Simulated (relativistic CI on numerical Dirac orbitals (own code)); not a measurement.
**Relativistic CI calculation for Fl⁷⁶⁺**

System: Fl⁷⁶⁺.
Method: Dirac-Coulomb-Breit CI, KLI orbitals optimised for each configuration, model QED (radiative potential, 1s self-energy scaled to tabulated hydrogen-like ionisation energies) (relativistic CI on numerical Dirac orbitals, in-house).

Input file:
```
atom Fl  Z=114  charge=76  electrons=38
nucleus A=290  rms_radius_fm=6.1036
hamiltonian dirac-coulomb  breit=on  qed=on  c_scale=1
orbitals kli  potential=per-configuration
slater_scale 1
correlation none
mixing on
configurations
  [Kr] 4d2
  [Kr] 4d 4f
  [Ar] 3d10 4s2 4p5 4d3
  [Ar] 3d10 4s2 4p5 4d2 4f
  [Ar] 3d10 4s 4p6 4d3
  [Ar] 3d10 4s 4p6 4d2 4f
  [Kr] 4f 5s
  [Kr] 4d 5s
  [Kr] 4d 5p
  [Kr] 4f2
  [Ar] 3d10 4s2 4p5 4f3
  [Ar] 3d10 4s 4p6 4f3
  [Kr] 4f 5p
  [Ar] 3d10 4s2 4p5 4f2 5p
  [Ar] 3d10 4s 4p6 4f2 5p
end
```

Hardware: 1 thread of Arm Neoverse N1, 98 GiB of memory available, shared host.

The run was one of a batch that the task file lists, launched with:
```bash
python <driver script> task.json out
```

The program writes its results to a structured record and prints no log; tables and figures of this report are taken from that record.

The lowest 20 levels:

| Configuration | Level | E (eV) | LS purity (%) | Landé g | Lifetime (s; – stable or not computed) |
| --- | --- | --- | --- | --- | --- |
| 4p⁶ 4d² | [(4d₃/₂)²] J = 2 | 0 | 69 | 0.775 | – |
| 4p⁶ 4d² | [(4d₃/₂)²] J = 0 | 17.54 | 63 | – | 6.9×10⁻² |
| 4p⁶ 4d² | ³F₃ | 174.1 | 100 | 1.069 | 2.1×10⁻⁸ |
| 4p⁶ 4d² | [4d₃/₂ 4d₅/₂] J = 2 | 181.4 | 50 | 1.157 | 4.6×10⁻⁸ |
| 4p⁶ 4d² | [4d₃/₂ 4d₅/₂] J = 4 | 184.5 | 77 | 1.042 | 1.2×10⁻⁵ |
| 4p⁶ 4d² | ³P₁ | 184.6 | 100 | 1.488 | 3.3×10⁻⁸ |
| 4p⁵ 4d³ | [(4p₃/₂)³ (4d₃/₂)³] J = 2 | 320.3 | 28 | 1.070 | 2.3×10⁻¹¹ |
| 4p⁵ 4d³ | [(4p₃/₂)³ (4d₃/₂)³] J = 1 | 326.5 | 25 | 1.036 | 1.3×10⁻¹¹ |
| 4p⁵ 4d³ | [(4p₃/₂)³ (4d₃/₂)³] J = 0 | 326.9 | 52 | – | 4.0×10⁻⁸ |
| 4p⁵ 4d³ | [(4p₃/₂)³ (4d₃/₂)³] J = 3 | 329.0 | 26 | 1.054 | 4.6×10⁻¹¹ |
| 4p⁶ 4d² | [(4d₅/₂)²] J = 4 | 354.0 | 77 | 1.180 | 1.6×10⁻⁸ |
| 4p⁶ 4d² | [(4d₅/₂)²] J = 2 | 360.4 | 48 | 1.191 | 1.6×10⁻⁸ |
| 4p⁶ 4d² | [(4d₅/₂)²] J = 0 | 377.9 | 63 | – | 1.4×10⁻⁸ |
| 4p⁵ 4d³ | [(4p₃/₂)³ (4d₃/₂)² 4d₅/₂] J = 3 | 485.6 | 36 | 1.249 | 3.4×10⁻¹¹ |
| 4p⁵ 4d³ | [(4p₃/₂)³ (4d₃/₂)² 4d₅/₂] J = 2 | 490.6 | 23 | 1.429 | 3.8×10⁻¹¹ |
| 4p⁵ 4d³ | [(4p₃/₂)³ (4d₃/₂)² 4d₅/₂] J = 4 | 490.9 | 30 | 1.172 | 6.7×10⁻¹¹ |
| 4p⁵ 4d³ | [(4p₃/₂)³ (4d₃/₂)² 4d₅/₂] J = 1 | 495.9 | 40 | 1.021 | 2.4×10⁻¹¹ |
| 4p⁵ 4d³ | [(4p₃/₂)³ (4d₃/₂)² 4d₅/₂] J = 2 | 495.9 | 37 | 1.147 | 1.3×10⁻¹¹ |
| 4p⁵ 4d³ | [(4p₃/₂)³ (4d₃/₂)² 4d₅/₂] J = 5 | 497.7 | 34 | 1.123 | 3.2×10⁻¹¹ |
| 4p⁵ 4d³ | [(4p₃/₂)³ (4d₃/₂)² 4d₅/₂] J = 6 | 498.0 | 41 | 1.092 | 6.1×10⁻³ |

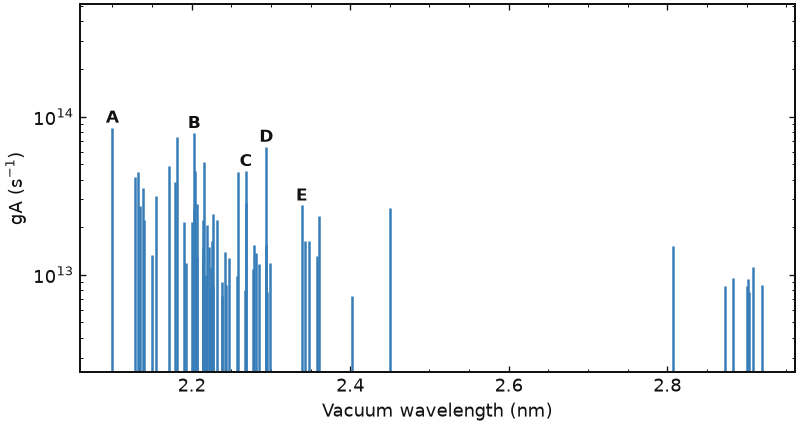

The stronger electric dipole lines (weighted rates gA) for Fl⁷⁶⁺. A: 4p⁶ 4d 4f [4d₃/₂ 4f₅/₂] J = 3 → 4p⁶ 4d² [(4d₃/₂)²] J = 2, 2.100 nm, gA = 8.5×10¹³ s⁻¹; B: 4p⁵ 4d² 4f [(4p₃/₂)³ 4d₃/₂ 4d₅/₂ 4f₅/₂] J = 7 → 4p⁵ 4d³ [(4p₃/₂)³ (4d₃/₂)² 4d₅/₂] J = 6, 2.203 nm, gA = 7.9×10¹³ s⁻¹; C: 4p⁵ 4d³ [(4p₃/₂)³ 4d₃/₂ (4d₅/₂)²] J = 3 → 4p⁶ 4d² [4d₃/₂ 4d₅/₂] J = 4, 2.268 nm, gA = 4.5×10¹³ s⁻¹; D: 4p⁵ 4d³ [(4p₃/₂)³ (4d₅/₂)³] J = 4 → 4p⁶ 4d² [(4d₅/₂)²] J = 4, 2.294 nm, gA = 6.4×10¹³ s⁻¹; E: 4p⁵ 4d³ [(4p₃/₂)³ 4d₃/₂ (4d₅/₂)²] J = 4 → 4p⁶ 4d² [4d₃/₂ 4d₅/₂] J = 4, 2.339 nm, gA = 2.7×10¹³ s⁻¹. The strongest, A, lies in the soft X-ray region.

Results in brief:

- outcome: converged
- lowest level: 4p⁶ 4d² [(4d₃/₂)²] J = 2
- first excited level: 4p⁶ 4d² [(4d₃/₂)²] J = 0, 141,502 cm⁻¹
- ionisation energy: 6092.728 eV
- levels computed: 1718
- SCF iterations: 109
- wall time: 2.1 s

Remarks:

Caveats: only a limited list of configurations is included, so lower levels can be missing; first configuration taken from a lighter isoelectronic ion; only lines among the lowest 200 of 1718 levels are drawn, so those from 4p⁵ 4d² 4f are incomplete.
